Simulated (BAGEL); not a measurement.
**CH5AlS (AlH2(SMe)) at RI-MP2/cc-pVDZ (density fitting with qzvpp-jkfit)**

What is the energy change on altering one bond length of CH5AlS (AlH2(SMe)) at RI-MP2/cc-pVDZ (density fitting with qzvpp-jkfit)? 

The calculation is run with BAGEL 1.2.2.

1 further run of the same task is left out (set aside as unsound or not needed).

## (1) The structure to begin with

The species is CH5AlS (8 atoms), meant as a singlet with charge 0. SMILES: `[H][Al]([H])[S]C`. The shape comes from GFN2-xTB, which is rough for such elements, and wasn't checked as a minimum.

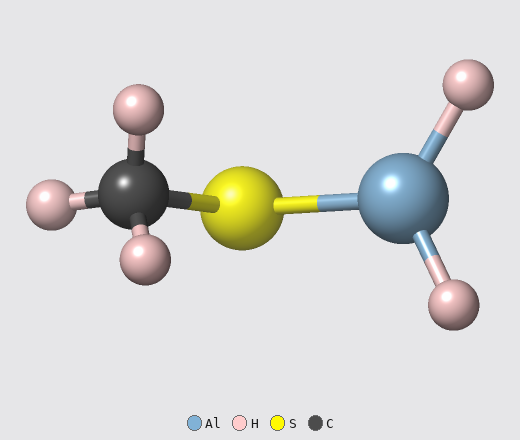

The structure, seen from a chosen angle (aluminium light blue, hydrogen pink, sulfur yellow, carbon dark grey).

## (2) The energy at RI-MP2/cc-pVDZ (density fitting with qzvpp-jkfit)

The input, job.json:

```json
{ "bagel": [

{
  "title": "molecule",
  "basis": "cc-pvdz.json",
  "df_basis": "qzvpp-jkfit",
  "angstrom": true,
  "geometry": [
    { "atom": "Al", "xyz": [    0.658690,    1.222840,   -1.063900 ] },
    { "atom": "H", "xyz": [    2.196830,    1.209960,   -1.025640 ] },
    { "atom": "H", "xyz": [   -0.057820,    2.582300,   -1.130220 ] },
    { "atom": "S", "xyz": [   -0.477270,   -0.645380,   -1.004360 ] },
    { "atom": "C", "xyz": [   -0.560570,   -1.025390,    0.803810 ] },
    { "atom": "H", "xyz": [    0.438490,   -1.084330,    1.223620 ] },
    { "atom": "H", "xyz": [   -1.051480,   -1.989960,    0.880350 ] },
    { "atom": "H", "xyz": [   -1.146870,   -0.270040,    1.316340 ] }
  ]
},
{ "title": "hf" },
{ "title": "mp2", "ncore": 11 }

]}
```

The basis set cc-pVDZ is read from a file made from the Basis Set Exchange's data (not shown).

On the command line:

```console
$ BAGEL_NUM_THREADS=1 BAGEL job.json > job.out
```

What it wrote:

```text
* using 1 threads per process

  ===============================================================
  ===============================================================

  *** Geometry ***

  { "atom" : "Al", "xyz" : [      1.244744,      2.310833,     -2.010480 ] },
  { "atom" : "H", "xyz" : [      4.151407,      2.286493,     -1.938179 ] },
  { "atom" : "H", "xyz" : [     -0.109264,      4.879840,     -2.135806 ] },
  { "atom" : "S", "xyz" : [     -0.901910,     -1.219591,     -1.897965 ] },
  { "atom" : "C", "xyz" : [     -1.059324,     -1.937706,      1.518981 ] },
  { "atom" : "H", "xyz" : [      0.828626,     -2.049087,      2.312307 ] },
  { "atom" : "H", "xyz" : [     -1.987009,     -3.760479,      1.663620 ] },
  { "atom" : "H", "xyz" : [     -2.167270,     -0.510302,      2.487522 ] },

  Number of auxiliary basis functions:      421

  Since a DF basis is specified, we compute 2- and 3-index integrals:
    o Being stored without compression. Storage requirement is 0.019 GB

  Number of basis functions:       75
  Number of electrons      :       40

    * METHOD: MOLECULE                             0.16

  *** RHF ***

  === Nuclear Repulsion ===
   133.4464279885

      * DIIS with orbital gradients will be used.

  === RHF iteration (cc-pvdz.json) ===
      0       -680.17307540          0.01028767           0.04
      1       -680.23133336          0.00424638           0.04
      2       -680.23901379          0.00136659           0.04
      3       -680.23999623          0.00014776           0.04
      4       -680.24001185          0.00003932           0.04
      5       -680.24001330          0.00001286           0.04
      6       -680.24001345          0.00000432           0.04
      7       -680.24001346          0.00000125           0.04
      8       -680.24001347          0.00000037           0.04
      9       -680.24001347          0.00000013           0.04
     10       -680.24001347          0.00000004           0.04
     11       -680.24001347          0.00000002           0.04
     12       -680.24001347          0.00000000           0.04
    * SCF iteration converged.

    * Permanent dipole moment:
           (   -0.113226,    -0.104508,    -0.578139) a.u.

    * METHOD: HF                                   0.64

  *** RHF ***

  === Nuclear Repulsion ===
   133.4464279885

      * DIIS with orbital gradients will be used.

  === RHF iteration (cc-pvdz.json) ===
      0       -680.24001347          0.00000000           0.04
    * SCF iteration converged.

    * Permanent dipole moment:
           (   -0.113226,    -0.104508,    -0.578139) a.u.

  === DF-MP2 calculation ===

    * freezing 11 orbitals
    * 3-index integral transformation done
    * assembly done

      MP2 correlation energy:   -0.3441245203      0.02

      MP2 total energy:       -680.5841379871

    * METHOD: MP2                                  0.11

  ===============================================================
```

It took 1.1 s on 1 thread of Arm Neoverse V1, shared host; peak memory 0.094 GiB.

## (3) The distorted shape, same level

The input, mp2.json:

```json
{ "bagel": [

{
  "title": "molecule",
  "basis": "cc-pvdz.json",
  "df_basis": "qzvpp-jkfit",
  "angstrom": true,
  "geometry": [
    { "atom": "Al", "xyz": [       0.725331,       1.526851,      -2.510451 ] },
    { "atom": "H", "xyz": [       2.263471,       1.513971,      -2.472191 ] },
    { "atom": "H", "xyz": [       0.008821,       2.886311,      -2.576771 ] },
    { "atom": "S", "xyz": [      -0.410629,      -0.341369,      -2.450911 ] },
    { "atom": "C", "xyz": [      -0.560570,      -1.025390,       0.803810 ] },
    { "atom": "H", "xyz": [       0.438490,      -1.084330,       1.223620 ] },
    { "atom": "H", "xyz": [      -1.051480,      -1.989960,       0.880350 ] },
    { "atom": "H", "xyz": [      -1.146870,      -0.270040,       1.316340 ] }
  ]
},

{ "title": "hf" },

{ "title": "mp2", "ncore": 11 }

]}
```

The basis set cc-pVDZ is read from a file made from the Basis Set Exchange's data (not shown).

On the command line:

```console
$ BAGEL_NUM_THREADS=1 BAGEL mp2.json > mp2.out
```

What it wrote:

```text
* using 1 threads per process

  ===============================================================
  ===============================================================

  *** Geometry ***

  { "atom" : "Al", "xyz" : [      1.370677,      2.885330,     -4.744065 ] },
  { "atom" : "H", "xyz" : [      4.277340,      2.860991,     -4.671764 ] },
  { "atom" : "H", "xyz" : [      0.016669,      5.454337,     -4.869391 ] },
  { "atom" : "S", "xyz" : [     -0.775976,     -0.645094,     -4.631551 ] },
  { "atom" : "C", "xyz" : [     -1.059324,     -1.937706,      1.518981 ] },
  { "atom" : "H", "xyz" : [      0.828626,     -2.049087,      2.312307 ] },
  { "atom" : "H", "xyz" : [     -1.987009,     -3.760479,      1.663620 ] },
  { "atom" : "H", "xyz" : [     -2.167270,     -0.510302,      2.487522 ] },

  Number of auxiliary basis functions:      421

  Since a DF basis is specified, we compute 2- and 3-index integrals:
    o Being stored without compression. Storage requirement is 0.019 GB

  Number of basis functions:       75
  Number of electrons      :       40

    * METHOD: MOLECULE                             0.16

  *** RHF ***

  === Nuclear Repulsion ===
   111.8253340894

      * DIIS with orbital gradients will be used.

  === RHF iteration (cc-pvdz.json) ===
      0       -680.02180260          0.00811689           0.04
      1       -680.07626544          0.00266199           0.04
      2       -680.08121968          0.00098891           0.04
      3       -680.08187753          0.00033509           0.04
      4       -680.08194266          0.00009122           0.04
      5       -680.08195517          0.00004276           0.04
      6       -680.08195833          0.00002029           0.04
      7       -680.08195963          0.00001416           0.04
      8       -680.08196091          0.00000770           0.04
      9       -680.08196133          0.00000301           0.04
     10       -680.08196137          0.00000119           0.04
     11       -680.08196137          0.00000066           0.04
     12       -680.08196137          0.00000012           0.04
     13       -680.08196137          0.00000005           0.04
     14       -680.08196137          0.00000002           0.04
     15       -680.08196137          0.00000001           0.04
     16       -680.08196137          0.00000001           0.04
    * SCF iteration converged.

    * Permanent dipole moment:
           (    0.122103,     0.479827,    -2.120402) a.u.

    * METHOD: HF                                   0.79

  *** RHF ***

  === Nuclear Repulsion ===
   111.8253340894

      * DIIS with orbital gradients will be used.

  === RHF iteration (cc-pvdz.json) ===
      0       -680.08196137          0.00000001           0.04
    * SCF iteration converged.

    * Permanent dipole moment:
           (    0.122103,     0.479827,    -2.120402) a.u.

  === DF-MP2 calculation ===

    * freezing 11 orbitals
    * 3-index integral transformation done
    * assembly done

      MP2 correlation energy:   -0.3627406844      0.02

      MP2 total energy:       -680.4447020579

    * METHOD: MP2                                  0.10

  ===============================================================
```

Wall time 1.2 s (1 thread of Arm Neoverse V1, shared host); peak memory 0.094 GiB.

## (4) What came out

At RI-MP2/cc-pVDZ (density fitting with qzvpp-jkfit), 11 core orbitals frozen:

```
                                                         quantity          value
                                        first shape: total energy  -680.58414 Eh
        first shape: correlation energy (11 core orbitals frozen)     -344.1 mEh
                                    distorted shape: total energy  -680.44470 Eh
    distorted shape: correlation energy (11 core orbitals frozen)     -362.7 mEh
energy change with the S4–C5 bond stretched from 1.850 to 3.329 Å       3.794 eV
```

What this shows: One bond (distorted shape) is far stretched, which a spin-restricted single reference describes badly; perturbation theory on it can break down and give far too much correlation. With the S4–C5 bond stretched from 1.850 to 3.329 Å the energy rises by 3.79 eV (87 kcal/mol). The first shape isn't relaxed at this level, so the change isn't measured from a minimum. A restricted reference can't describe the breaking bond well at this length.
